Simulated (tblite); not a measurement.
C6H13GeN: relaxed scan

- system: C6H13GeN, SMILES C1C[C@H](C2CC2)[GeH2][NH]1
- method: GFN2-xTB relaxed scan under a harmonic restraint, gas phase (tblite 0.8.0)

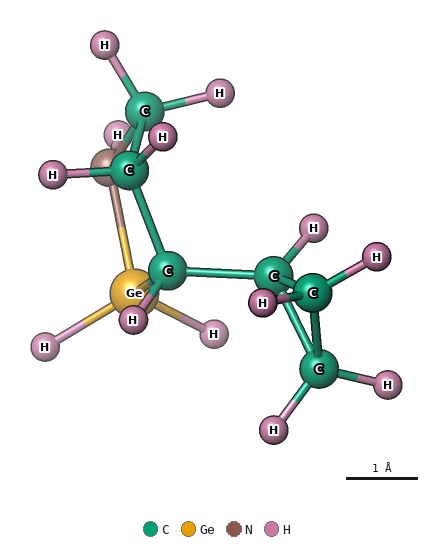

*The input geometry (ball-and-stick view, seen at a tilt). Sticks mark near contacts.*

Bond lengths as drawn: C–C 1.50 to 1.53 Å, C–Ge 2.00 Å, C–H 1.08 to 1.10 Å, C–N 1.46 Å, Ge–H 1.51 to 1.52 Å, Ge–N 1.82 Å and H–N 1.01 Å.

Summary

| quantity | value |
| --- | --- |
| outcome | converged |
| hardware | 1 CPU thread, shared host |
| wall time | 0.77 s |
| peak memory | 0.18 GiB |

The input
```
{"job": {"xc": "GFN2-xTB", "basis": "xTB", "coordinate": [["t", [20, 6, 0, 7], 0.3333333333333333], ["t", [6, 0, 20, 7], 0.3333333333333333], ["t", [0, 20, 6, 7], 0.3333333333333333]], "kind": "drive"}, "charge": 0, "multiplicity": 1}
C     -2.063742     0.627841    -0.350586
C     -0.983489     1.020187     0.653187
C      0.114199    -0.049904     0.665221
C      1.094447     0.131522    -0.465852
C      2.470124    -0.450277    -0.358940
C      2.277544     1.035055    -0.288276
Ge    -0.949493    -1.721886     0.427808
N     -2.414489    -0.758640    -0.068988
H     -1.694697     0.774304    -1.375278
H     -2.949019     1.259548    -0.223353
H     -1.444534     1.063150     1.641844
H     -0.573146     2.002780     0.414219
H      0.657711    -0.009894     1.611193
H      0.637957     0.120930    -1.449987
H      2.726948    -0.971427     0.551845
H      2.929550    -0.868356    -1.241867
H      2.406791     1.517803     0.669162
H      2.604044     1.636291    -1.123774
H     -0.399787    -2.678097    -0.615953
H     -1.343101    -2.546402     1.630127
H     -3.112737    -1.117584    -0.702223
```

The first line tells a small driver script what to run in tblite; the rest is the geometry in Å.

Command:
```bash
OMP_NUM_THREADS=1 python <driver script> task.json out
```

What the program printed
```
point  coordinate     E/eV
  0     18.300     -661.04988
  1     12.300     -661.03770
  2      6.300     -661.02431
  3      0.200     -661.01275
  4     -5.900     -661.00546
  5    -12.000     -661.00198
  6    -18.000     -661.00040
  7    -23.900     -660.99765
```

Hardware: one thread of Arm Neoverse V2. The machine was shared with other jobs.
